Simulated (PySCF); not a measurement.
**NMR shielding calculation, with input and output: C$_{4}$H$_{11}$N$_{2}$OSi$_{2}$ (charge −1)**

- system: C$_{4}$H$_{11}$N$_{2}$OSi$_{2}$, charge −1
- method: GIAO mPW1PW91/cc-pVDZ NMR shielding, non-relativistic, gas phase (PySCF 2.14.0)

The geometry comes from this level: GFN2-xTB. Figures and captions count atoms from 1; the log counts them from 0 in places.

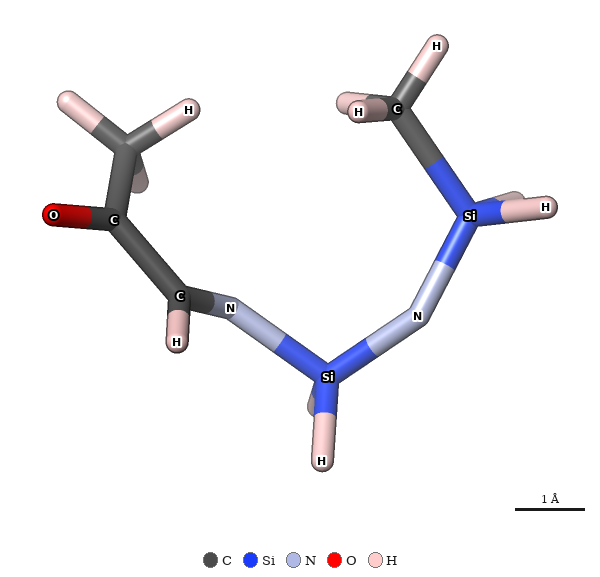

The structure (stick view, seen on its broad side). Bond lengths as drawn: C–C 1.47 to 1.51 Å, C–H 1.09 to 1.10 Å, C–N 1.26 Å, C–O 1.22 Å, C–Si 1.91 Å, H–Si 1.48 to 1.50 Å and N–Si 1.67 to 1.74 Å.

**Input**
```
{"job": {"xc": "mPW1PW91", "basis": "cc-pVDZ", "kind": "nmr", "pop": false}, "charge": -1, "multiplicity": 1}
C     -1.733988     0.880556     1.212262
Si    -2.574593    -0.629646     0.394578
N     -1.753195    -1.331312    -0.882730
Si    -0.269964    -2.021969    -1.238099
N      0.971507    -0.893509    -0.781841
C      1.470440     0.048683    -1.451522
C      2.276636     1.098120    -0.815097
C      2.222277     1.117378     0.692395
O      2.949001     1.894930    -1.457210
H     -0.868097     0.566673     1.789103
H     -2.401798     1.421742     1.880521
H     -1.388257     1.576777     0.452671
H     -2.931147    -1.501746     1.556160
H     -3.874065    -0.140073    -0.136006
H      0.206274    -3.225932    -0.511538
H     -0.249467    -2.340309    -2.686377
H      1.388254     0.143111    -2.547367
H      2.327311     0.102777     1.065705
H      1.237547     1.473210     0.991967
H      2.990174     1.771218     1.100650
```

The first line tells a small driver script what to run in PySCF; the rest is the geometry in Å.

Machine: 1 CPU thread, shared host.

Launched with:
```bash
OMP_NUM_THREADS=1 python <driver script> task.json out
```

**Log**
```
coarse grid: 17624 points
cycle   1  E = -922.4524635160  dE =  1.058e+00  |g| = 1.117e+00  |ddm| = 8.192e+00
cycle   2  E = -920.8749468863  dE =  1.578e+00  |g| = 2.509e+00  |ddm| = 5.067e+00
cycle   3  E = -922.6349110185  dE = -1.760e+00  |g| = 6.435e-01  |ddm| = 3.871e+00
cycle   4  E = -922.7398902907  dE = -1.050e-01  |g| = 1.445e-01  |ddm| = 1.135e+00
cycle   5  E = -922.7415008904  dE = -1.611e-03  |g| = 1.215e-01  |ddm| = 3.637e-01
cycle   6  E = -922.7448075365  dE = -3.307e-03  |g| = 1.512e-02  |ddm| = 1.805e-01
cycle   7  E = -922.7448730064  dE = -6.547e-05  |g| = 7.736e-03  |ddm| = 3.821e-02
cycle   8  E = -922.7448849573  dE = -1.195e-05  |g| = 3.166e-03  |ddm| = 1.338e-02
cycle   9  E = -922.7448872599  dE = -2.303e-06  |g| = 8.839e-04  |ddm| = 5.546e-03
final grid: 160968 points
cycle  10  E = -922.7658448494  dE = -1.582e-05  |g| = 8.936e-03  |ddm| = 5.077e-02
cycle  11  E = -922.7657992399  dE =  4.561e-05  |g| = 1.714e-02  |ddm| = 3.411e-02
cycle  12  E = -922.7658622084  dE = -6.297e-05  |g| = 2.114e-03  |ddm| = 2.294e-02
cycle  13  E = -922.7658632694  dE = -1.061e-06  |g| = 1.710e-04  |ddm| = 3.552e-03
cycle  14  E = -922.7658632715  dE = -2.071e-09  |g| = 1.596e-04  |ddm| = 4.827e-04
cycle  15  E = -922.7658632770  dE = -5.490e-09  |g| = 4.626e-05  |ddm| = 2.510e-04
cycle  16  E = -922.7658632775  dE = -4.929e-10  |g| = 1.180e-05  |ddm| = 8.453e-05
```

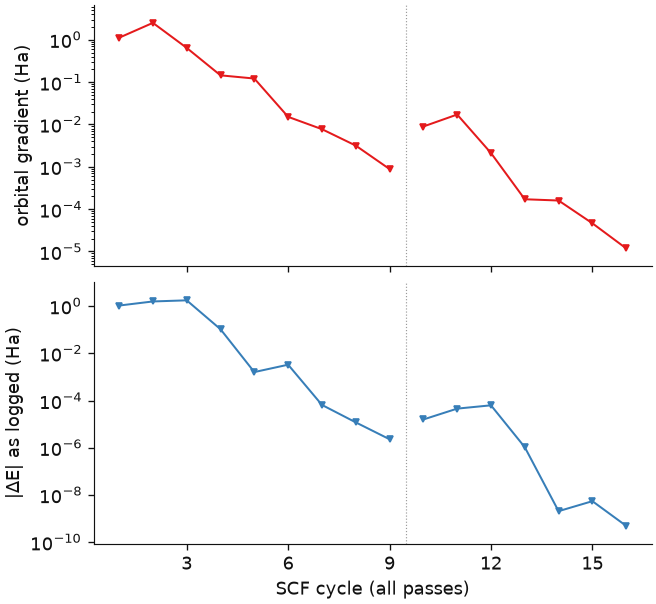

Convergence of the self-consistent field: orbital gradient and size of the energy change against the SCF cycle. The dotted line marks the change from a coarse to the final integration grid. The first 9 cycles use a coarse grid, the final grid takes over at cycle 10, and the field converges after 16 cycles in all.

```
converged SCF energy = -922.7658632775

GIAO shielding tensors (ppm)
atom      isotropic    diamagn.    paramagn.     s11        s22        s33       span
  0 C      190.546     248.146     -57.600    178.055    194.088    199.493     21.438
  1 Si     477.435     884.290    -406.856    430.860    448.357    553.087    122.227
  2 N      195.386     318.664    -123.278     75.866    203.016    307.276    231.410
  3 Si     472.065     886.184    -414.119    429.645    454.942    531.607    101.962
  4 N     -168.205     325.964    -494.169   -567.300   -201.459    264.145    831.445
  5 C       44.051     257.490    -213.439    -34.416     48.018    118.550    152.966
  6 C       -3.064     253.899    -256.964    -86.676    -31.406    108.889    195.565
  7 C      171.688     251.801     -80.112    155.959    166.362    192.744     36.785
  8 O     -267.860     395.908    -663.768   -808.028   -352.608    357.057   1165.085
  9 H       32.049      35.223      -3.174     29.172     30.511     36.464      7.292
 10 H       32.366      30.983       1.383     28.603     29.394     39.100     10.497
 11 H       32.092      35.111      -3.019     28.885     31.354     36.037      7.153
 12 H       26.273      30.719      -4.446     22.508     24.481     31.831      9.323
 13 H       26.620      30.472      -3.852     22.492     24.953     32.415      9.923
 14 H       25.884      31.849      -5.966     22.117     24.270     31.264      9.146
 15 H       26.268      31.113      -4.846     22.931     23.501     32.371      9.440
 16 H       23.576      32.725      -9.149     21.846     22.460     26.423      4.577
 17 H       28.383      33.259      -4.876     24.096     29.427     31.625      7.529
 18 H       29.600      35.504      -5.903     25.596     28.484     34.721      9.125
 19 H       30.826      28.899       1.928     28.068     29.317     35.094      7.026
```

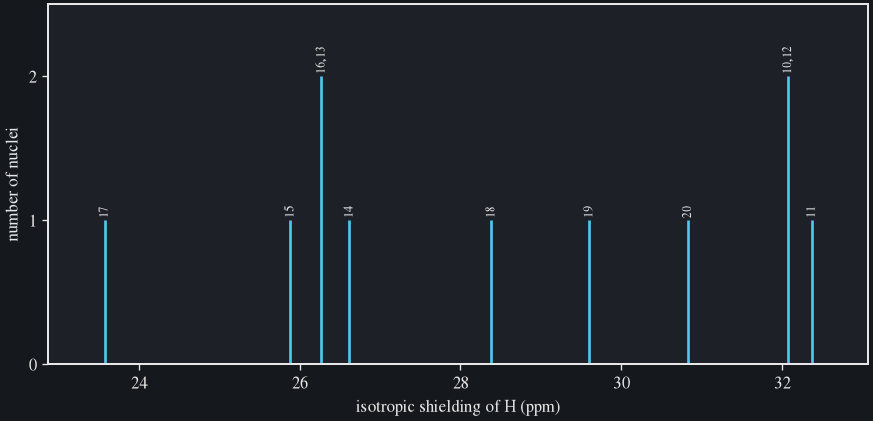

Isotropic shieldings of the hydrogen nuclei in this fixed geometry, labelled by atom number; shielding grows to the right, so chemical shift grows to the left. The least shielded is H17 (23.6 ppm), the most shielded H11 (32.4 ppm).

**Summary**

```tsv
quantity	value
outcome	converged
total energy	−922.765863 hartree
HOMO	−1.58 eV
LUMO	1.63 eV
isotropic shielding, C	−3.1 to 190.5 ppm
isotropic shielding, Si	472.1 to 477.4 ppm
isotropic shielding, N	−168.2 to 195.4 ppm
isotropic shielding, O	−267.9 ppm
isotropic shielding, H	23.6 to 32.4 ppm
wall time	34 s
peak memory	0.89 GiB
```

Hardware: one thread of Arm Neoverse V1. The machine was shared with other jobs.
